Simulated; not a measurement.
Run report: SiNH5O, molecular dynamics (part 1 of 3)

The run: molecular dynamics of SiNH5O. Method and program: RKS LDA/def2-SVP.

It belongs to a series of runs on one base structure; here: dynamics from the highest image of the converged band. Figures and captions count atoms from 1; the log counts them from 0 in places.

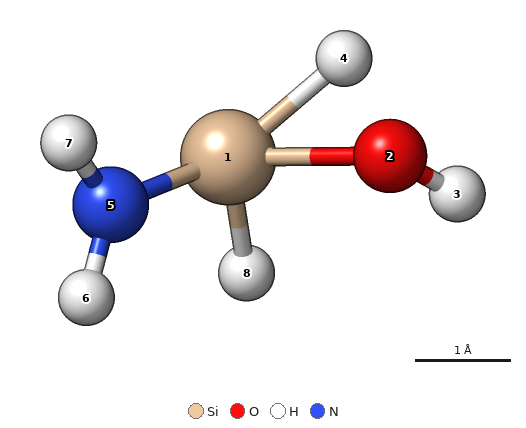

The starting structure (ball-and-stick view, seen at a tilt; atoms are numbered from 1 in the order of the input).

## Input file
```yaml
crystal:
  periodic: [false, false, false]
  atoms:
    - { symbol: Si, position_ang: [0.172754, 0.101443, -0.33282] }
    - { symbol: O, position_ang: [0.641636, 0.161625, 1.546084] }
    - { symbol: H, position_ang: [0.545989, -0.724568, 1.963055] }
    - { symbol: H, position_ang: [1.515048, 0.062438, 0.583667] }
    - { symbol: "N", position_ang: [-0.799856, 1.449427, -0.734114] }
    - { symbol: H, position_ang: [-1.81899, 1.477123, -0.635238] }
    - { symbol: H, position_ang: [-0.392469, 2.364533, -0.939776] }
    - { symbol: H, position_ang: [-0.827114, -1.043922, -0.317559] }
basis:
  gaussian: { orbitals: def2-SVP }
hamiltonian:
  xc: lda
md:
  timestep: 0.5
  n_steps: 200
  ensemble: nve
  temperature: 100.0
  initial_velocities: maxwell_boltzmann
  seed: 11044
```

Hardware: 1 thread of Arm Neoverse V2, 24 GiB of memory available, shared host.

Command:
```bash
dft run input.yaml --threads 1 --pin off --max-ram 2048MiB --backend cpu --events-out ev --progress --plain --runs-dir out
```

## The program's output
```
Engine: dft, aarch64-unknown-linux-gnu
Functional definition: SPW92
  exchange = slater_x
  correlation = pw_c
801 factors; their error is unknown
mean field evaluation 1: about -11418.7246 eV, gradient 7.8e1 eV
mean field evaluation 2: about -11357.5830 eV, gradient 1.7e2 eV
mean field evaluation 4: about -11428.7922 eV, gradient 2.6e1 eV
mean field evaluation 8: about -11430.3625 eV, gradient 6.7e-2 eV
mean field evaluation 16: about -11430.3143 eV, gradient 5.2e-5 eV
mean field -11430.31431575 eV, -420.0563033584 hartree, gradient 5.2e-5 eV, S^2 0.000000; 0 other end points of the search recorded, 0 dependent functions left out
the calculation of the forces begins
reference -11430.31434686 eV, -420.0563045017 hartree; 17, 17 occupied and 54, 54 virtual orbitals, 801 factors
md step     0: t =     0.00 fs  T =   100.0 K  F+E_penalty+E_count = -11430.31431575 eV  E_kin = 0.077556 eV  conserved = -11430.23675975 eV  (25 SCF iters)
these checks for a lower state are left out or cut short: starts, cluster_reference, orbital_swaps, neighbouring_geometries, increment
801 factors; their error is unknown
mean field -11430.31232183 eV, -420.0562300832 hartree, gradient 1.1e-5 eV, S^2 0.000000; 0 other end points of the search recorded, 0 dependent functions left out
the calculation of the forces begins
reference -11430.31235301 eV, -420.0562312292 hartree; 17, 17 occupied and 54, 54 virtual orbitals, 801 factors
md step     1: t =     0.50 fs  T =    97.5 K  F+E_penalty+E_count = -11430.31232183 eV  E_kin = 0.075626 eV  conserved = -11430.23669615 eV  (30 SCF iters)
[... from here on the SCF iterations and repeated set-up lines of each step are left out, up to the last step ...]
md step     2: t =     1.00 fs  T =    91.1 K  F+E_penalty+E_count = -11430.30722263 eV  E_kin = 0.070665 eV  conserved = -11430.23655736 eV  (30 SCF iters)
md step     3: t =     1.50 fs  T =    83.5 K  F+E_penalty+E_count = -11430.30115906 eV  E_kin = 0.064758 eV  conserved = -11430.23640134 eV  (30 SCF iters)
md step     4: t =     2.00 fs  T =    77.7 K  F+E_penalty+E_count = -11430.29656831 eV  E_kin = 0.060285 eV  conserved = -11430.23628340 eV  (31 SCF iters)
md step     5: t =     2.50 fs  T =    76.2 K  F+E_penalty+E_count = -11430.29530621 eV  E_kin = 0.059066 eV  conserved = -11430.23624014 eV  (30 SCF iters)
md step     6: t =     3.00 fs  T =    79.7 K  F+E_penalty+E_count = -11430.29805836 eV  E_kin = 0.061776 eV  conserved = -11430.23628199 eV  (30 SCF iters)
md step     7: t =     3.50 fs  T =    87.4 K  F+E_penalty+E_count = -11430.30417049 eV  E_kin = 0.067779 eV  conserved = -11430.23639141 eV  (30 SCF iters)
md step     8: t =     4.00 fs  T =    97.2 K  F+E_penalty+E_count = -11430.31192842 eV  E_kin = 0.075401 eV  conserved = -11430.23652731 eV  (30 SCF iters)
md step     9: t =     4.50 fs  T =   106.5 K  F+E_penalty+E_count = -11430.31922472 eV  E_kin = 0.082592 eV  conserved = -11430.23663275 eV  (30 SCF iters)
md step    10: t =     5.00 fs  T =   113.2 K  F+E_penalty+E_count = -11430.32445467 eV  E_kin = 0.087800 eV  conserved = -11430.23665426 eV  (30 SCF iters)
md step    11: t =     5.50 fs  T =   117.0 K  F+E_penalty+E_count = -11430.32734374 eV  E_kin = 0.090778 eV  conserved = -11430.23656587 eV  (30 SCF iters)
md step    12: t =     6.00 fs  T =   119.8 K  F+E_penalty+E_count = -11430.32932694 eV  E_kin = 0.092936 eV  conserved = -11430.23639055 eV  (30 SCF iters)
md step    13: t =     6.50 fs  T =   125.0 K  F+E_penalty+E_count = -11430.33316795 eV  E_kin = 0.096967 eV  conserved = -11430.23620125 eV  (30 SCF iters)
md step    14: t =     7.00 fs  T =   136.3 K  F+E_penalty+E_count = -11430.34183123 eV  E_kin = 0.105742 eV  conserved = -11430.23608949 eV  (30 SCF iters)
md step    15: t =     7.50 fs  T =   156.0 K  F+E_penalty+E_count = -11430.35709356 eV  E_kin = 0.120978 eV  conserved = -11430.23611507 eV  (30 SCF iters)
md step    16: t =     8.00 fs  T =   183.6 K  F+E_penalty+E_count = -11430.37865101 eV  E_kin = 0.142380 eV  conserved = -11430.23627148 eV  (27 SCF iters)
md step    17: t =     8.50 fs  T =   216.3 K  F+E_penalty+E_count = -11430.40423169 eV  E_kin = 0.167737 eV  conserved = -11430.23649518 eV  (29 SCF iters)
md step    18: t =     9.00 fs  T =   250.0 K  F+E_penalty+E_count = -11430.43057858 eV  E_kin = 0.193868 eV  conserved = -11430.23671026 eV  (28 SCF iters)
md step    19: t =     9.50 fs  T =   280.8 K  F+E_penalty+E_count = -11430.45464647 eV  E_kin = 0.217776 eV  conserved = -11430.23687039 eV  (28 SCF iters)
md step    20: t =    10.00 fs  T =   306.1 K  F+E_penalty+E_count = -11430.47438575 eV  E_kin = 0.237421 eV  conserved = -11430.23696492 eV  (28 SCF iters)
md step    21: t =    10.50 fs  T =   324.9 K  F+E_penalty+E_count = -11430.48897735 eV  E_kin = 0.251985 eV  conserved = -11430.23699219 eV  (28 SCF iters)
md step    22: t =    11.00 fs  T =   337.8 K  F+E_penalty+E_count = -11430.49887397 eV  E_kin = 0.261947 eV  conserved = -11430.23692702 eV  (28 SCF iters)
md step    23: t =    11.50 fs  T =   347.3 K  F+E_penalty+E_count = -11430.50608245 eV  E_kin = 0.269358 eV  conserved = -11430.23672487 eV  (27 SCF iters)
md step    24: t =    12.00 fs  T =   358.7 K  F+E_penalty+E_count = -11430.51460067 eV  E_kin = 0.278213 eV  conserved = -11430.23638777 eV  (27 SCF iters)
md step    25: t =    12.50 fs  T =   379.1 K  F+E_penalty+E_count = -11430.53008430 eV  E_kin = 0.294031 eV  conserved = -11430.23605332 eV  (27 SCF iters)
md step    26: t =    13.00 fs  T =   414.7 K  F+E_penalty+E_count = -11430.55762641 eV  E_kin = 0.321647 eV  conserved = -11430.23597897 eV  (28 SCF iters)
md step    27: t =    13.50 fs  T =   466.4 K  F+E_penalty+E_count = -11430.59807345 eV  E_kin = 0.361729 eV  conserved = -11430.23634414 eV  (28 SCF iters)
md step    28: t =    14.00 fs  T =   526.9 K  F+E_penalty+E_count = -11430.64569354 eV  E_kin = 0.408657 eV  conserved = -11430.23703619 eV  (29 SCF iters)
md step    29: t =    14.50 fs  T =   583.2 K  F+E_penalty+E_count = -11430.69003192 eV  E_kin = 0.452339 eV  conserved = -11430.23769332 eV  (29 SCF iters)
md step    30: t =    15.00 fs  T =   623.1 K  F+E_penalty+E_count = -11430.72125338 eV  E_kin = 0.483271 eV  conserved = -11430.23798278 eV  (29 SCF iters)
md step    31: t =    15.50 fs  T =   641.1 K  F+E_penalty+E_count = -11430.73506505 eV  E_kin = 0.497247 eV  conserved = -11430.23781843 eV  (28 SCF iters)
md step    32: t =    16.00 fs  T =   640.5 K  F+E_penalty+E_count = -11430.73406828 eV  E_kin = 0.496715 eV  conserved = -11430.23735312 eV  (28 SCF iters)
md step    33: t =    16.50 fs  T =   630.1 K  F+E_penalty+E_count = -11430.72554630 eV  E_kin = 0.488718 eV  conserved = -11430.23682871 eV  (29 SCF iters)
md step    34: t =    17.00 fs  T =   620.7 K  F+E_penalty+E_count = -11430.71781676 eV  E_kin = 0.481383 eV  conserved = -11430.23643417 eV  (29 SCF iters)
md step    35: t =    17.50 fs  T =   620.2 K  F+E_penalty+E_count = -11430.71728042 eV  E_kin = 0.481034 eV  conserved = -11430.23624629 eV  (28 SCF iters)
md step    36: t =    18.00 fs  T =   632.9 K  F+E_penalty+E_count = -11430.72712319 eV  E_kin = 0.490871 eV  conserved = -11430.23625213 eV  (27 SCF iters)
md step    37: t =    18.50 fs  T =   658.9 K  F+E_penalty+E_count = -11430.74740147 eV  E_kin = 0.510992 eV  conserved = -11430.23640959 eV  (27 SCF iters)
md step    38: t =    19.00 fs  T =   694.9 K  F+E_penalty+E_count = -11430.77564417 eV  E_kin = 0.538951 eV  conserved = -11430.23669279 eV  (28 SCF iters)
md step    39: t =    19.50 fs  T =   735.2 K  F+E_penalty+E_count = -11430.80730738 eV  E_kin = 0.570220 eV  conserved = -11430.23708720 eV  (29 SCF iters)
md step    40: t =    20.00 fs  T =   771.8 K  F+E_penalty+E_count = -11430.83613399 eV  E_kin = 0.598595 eV  conserved = -11430.23753905 eV  (28 SCF iters)
md step    41: t =    20.50 fs  T =   795.9 K  F+E_penalty+E_count = -11430.85515133 eV  E_kin = 0.617258 eV  conserved = -11430.23789305 eV  (28 SCF iters)
md step    42: t =    21.00 fs  T =   801.0 K  F+E_penalty+E_count = -11430.85914073 eV  E_kin = 0.621244 eV  conserved = -11430.23789639 eV  (28 SCF iters)
md step    43: t =    21.50 fs  T =   787.8 K  F+E_penalty+E_count = -11430.84835025 eV  E_kin = 0.610988 eV  conserved = -11430.23736201 eV  (28 SCF iters)
md step    44: t =    22.00 fs  T =   766.5 K  F+E_penalty+E_count = -11430.83093676 eV  E_kin = 0.594478 eV  conserved = -11430.23645896 eV  (28 SCF iters)
md step    45: t =    22.50 fs  T =   753.4 K  F+E_penalty+E_count = -11430.82011022 eV  E_kin = 0.584310 eV  conserved = -11430.23579985 eV  (28 SCF iters)
md step    46: t =    23.00 fs  T =   759.8 K  F+E_penalty+E_count = -11430.82521945 eV  E_kin = 0.589250 eV  conserved = -11430.23596901 eV  (28 SCF iters)
md step    47: t =    23.50 fs  T =   782.3 K  F+E_penalty+E_count = -11430.84361842 eV  E_kin = 0.606743 eV  conserved = -11430.23687574 eV  (27 SCF iters)
md step    48: t =    24.00 fs  T =   804.9 K  F+E_penalty+E_count = -11430.86204278 eV  E_kin = 0.624229 eV  conserved = -11430.23781411 eV  (27 SCF iters)
md step    49: t =    24.50 fs  T =   810.3 K  F+E_penalty+E_count = -11430.86664214 eV  E_kin = 0.628472 eV  conserved = -11430.23817019 eV  (27 SCF iters)
md step    50: t =    25.00 fs  T =   791.9 K  F+E_penalty+E_count = -11430.85200185 eV  E_kin = 0.614135 eV  conserved = -11430.23786693 eV  (27 SCF iters)
md step    51: t =    25.50 fs  T =   754.8 K  F+E_penalty+E_count = -11430.82262870 eV  E_kin = 0.585411 eV  conserved = -11430.23721814 eV  (27 SCF iters)
md step    52: t =    26.00 fs  T =   711.7 K  F+E_penalty+E_count = -11430.78851738 eV  E_kin = 0.551930 eV  conserved = -11430.23658776 eV  (27 SCF iters)
md step    53: t =    26.50 fs  T =   674.9 K  F+E_penalty+E_count = -11430.75964184 eV  E_kin = 0.523451 eV  conserved = -11430.23619130 eV  (27 SCF iters)
md step    54: t =    27.00 fs  T =   652.9 K  F+E_penalty+E_count = -11430.74247504 eV  E_kin = 0.506396 eV  conserved = -11430.23607928 eV  (27 SCF iters)
md step    55: t =    27.50 fs  T =   648.3 K  F+E_penalty+E_count = -11430.73899604 eV  E_kin = 0.502787 eV  conserved = -11430.23620886 eV  (27 SCF iters)
md step    56: t =    28.00 fs  T =   658.5 K  F+E_penalty+E_count = -11430.74721968 eV  E_kin = 0.510701 eV  conserved = -11430.23651821 eV  (27 SCF iters)
md step    57: t =    28.50 fs  T =   677.2 K  F+E_penalty+E_count = -11430.76216206 eV  E_kin = 0.525208 eV  conserved = -11430.23695427 eV  (29 SCF iters)
md step    58: t =    29.00 fs  T =   695.5 K  F+E_penalty+E_count = -11430.77680889 eV  E_kin = 0.539366 eV  conserved = -11430.23744297 eV  (28 SCF iters)
md step    59: t =    29.50 fs  T =   703.6 K  F+E_penalty+E_count = -11430.78348683 eV  E_kin = 0.545656 eV  conserved = -11430.23783059 eV  (27 SCF iters)
md step    60: t =    30.00 fs  T =   694.4 K  F+E_penalty+E_count = -11430.77640480 eV  E_kin = 0.538533 eV  conserved = -11430.23787198 eV  (29 SCF iters)
md step    61: t =    30.50 fs  T =   667.9 K  F+E_penalty+E_count = -11430.75533557 eV  E_kin = 0.517964 eV  conserved = -11430.23737170 eV  (29 SCF iters)
md step    62: t =    31.00 fs  T =   634.0 K  F+E_penalty+E_count = -11430.72819227 eV  E_kin = 0.491721 eV  conserved = -11430.23647083 eV  (29 SCF iters)
md step    63: t =    31.50 fs  T =   609.5 K  F+E_penalty+E_count = -11430.70848225 eV  E_kin = 0.472717 eV  conserved = -11430.23576550 eV  (29 SCF iters)
md step    64: t =    32.00 fs  T =   606.8 K  F+E_penalty+E_count = -11430.70647407 eV  E_kin = 0.470611 eV  conserved = -11430.23586277 eV  (27 SCF iters)
md step    65: t =    32.50 fs  T =   624.0 K  F+E_penalty+E_count = -11430.72062632 eV  E_kin = 0.483915 eV  conserved = -11430.23671132 eV  (29 SCF iters)
md step    66: t =    33.00 fs  T =   645.7 K  F+E_penalty+E_count = -11430.73838724 eV  E_kin = 0.500763 eV  conserved = -11430.23762428 eV  (27 SCF iters)
md step    67: t =    33.50 fs  T =   655.0 K  F+E_penalty+E_count = -11430.74598790 eV  E_kin = 0.507991 eV  conserved = -11430.23799709 eV  (27 SCF iters)
md step    68: t =    34.00 fs  T =   644.2 K  F+E_penalty+E_count = -11430.73739115 eV  E_kin = 0.499625 eV  conserved = -11430.23776611 eV  (27 SCF iters)
md step    69: t =    34.50 fs  T =   616.9 K  F+E_penalty+E_count = -11430.71567263 eV  E_kin = 0.478439 eV  conserved = -11430.23723386 eV  (28 SCF iters)
md step    70: t =    35.00 fs  T =   582.9 K  F+E_penalty+E_count = -11430.68882109 eV  E_kin = 0.452112 eV  conserved = -11430.23670865 eV  (28 SCF iters)
md step    71: t =    35.50 fs  T =   552.8 K  F+E_penalty+E_count = -11430.66504506 eV  E_kin = 0.428698 eV  conserved = -11430.23634703 eV  (27 SCF iters)
md step    72: t =    36.00 fs  T =   533.7 K  F+E_penalty+E_count = -11430.65014219 eV  E_kin = 0.413952 eV  conserved = -11430.23619065 eV  (27 SCF iters)
md step    73: t =    36.50 fs  T =   529.2 K  F+E_penalty+E_count = -11430.64664705 eV  E_kin = 0.410407 eV  conserved = -11430.23624011 eV  (28 SCF iters)
md step    74: t =    37.00 fs  T =   538.0 K  F+E_penalty+E_count = -11430.65374455 eV  E_kin = 0.417260 eV  conserved = -11430.23648466 eV  (28 SCF iters)
md step    75: t =    37.50 fs  T =   555.2 K  F+E_penalty+E_count = -11430.66747968 eV  E_kin = 0.430588 eV  conserved = -11430.23689159 eV  (28 SCF iters)
md step    76: t =    38.00 fs  T =   572.5 K  F+E_penalty+E_count = -11430.68139307 eV  E_kin = 0.444018 eV  conserved = -11430.23737522 eV  (27 SCF iters)
md step    77: t =    38.50 fs  T =   580.6 K  F+E_penalty+E_count = -11430.68802384 eV  E_kin = 0.450259 eV  conserved = -11430.23776484 eV  (29 SCF iters)
md step    78: t =    39.00 fs  T =   572.3 K  F+E_penalty+E_count = -11430.68167190 eV  E_kin = 0.443850 eV  conserved = -11430.23782143 eV  (29 SCF iters)
md step    79: t =    39.50 fs  T =   547.5 K  F+E_penalty+E_count = -11430.66197744 eV  E_kin = 0.424596 eV  conserved = -11430.23738188 eV  (29 SCF iters)
md step    80: t =    40.00 fs  T =   515.1 K  F+E_penalty+E_count = -11430.63605791 eV  E_kin = 0.399458 eV  conserved = -11430.23659957 eV  (29 SCF iters)
md step    81: t =    40.50 fs  T =   489.8 K  F+E_penalty+E_count = -11430.61585016 eV  E_kin = 0.379850 eV  conserved = -11430.23600057 eV  (29 SCF iters)
md step    82: t =    41.00 fs  T =   482.5 K  F+E_penalty+E_count = -11430.61029129 eV  E_kin = 0.374219 eV  conserved = -11430.23607222 eV  (29 SCF iters)
md step    83: t =    41.50 fs  T =   492.1 K  F+E_penalty+E_count = -11430.61837264 eV  E_kin = 0.381639 eV  conserved = -11430.23673325 eV  (29 SCF iters)
md step    84: t =    42.00 fs  T =   506.6 K  F+E_penalty+E_count = -11430.63029467 eV  E_kin = 0.392875 eV  conserved = -11430.23741938 eV  (28 SCF iters)
md step    85: t =    42.50 fs  T =   513.0 K  F+E_penalty+E_count = -11430.63551546 eV  E_kin = 0.397825 eV  conserved = -11430.23769067 eV  (29 SCF iters)
md step    86: t =    43.00 fs  T =   505.2 K  F+E_penalty+E_count = -11430.62934602 eV  E_kin = 0.391795 eV  conserved = -11430.23755137 eV  (28 SCF iters)
md step    87: t =    43.50 fs  T =   484.9 K  F+E_penalty+E_count = -11430.61334232 eV  E_kin = 0.376106 eV  conserved = -11430.23723642 eV  (28 SCF iters)
md step    88: t =    44.00 fs  T =   458.0 K  F+E_penalty+E_count = -11430.59210048 eV  E_kin = 0.355188 eV  conserved = -11430.23691220 eV  (28 SCF iters)
md step    89: t =    44.50 fs  T =   430.7 K  F+E_penalty+E_count = -11430.57067545 eV  E_kin = 0.334054 eV  conserved = -11430.23662174 eV  (28 SCF iters)
```

The LDA/def2-SVP dynamics run behind this (8 atoms in its input) took 2.7 min (wall time) on one thread of Arm Neoverse V2. The machine was shared, and the program was a development build.
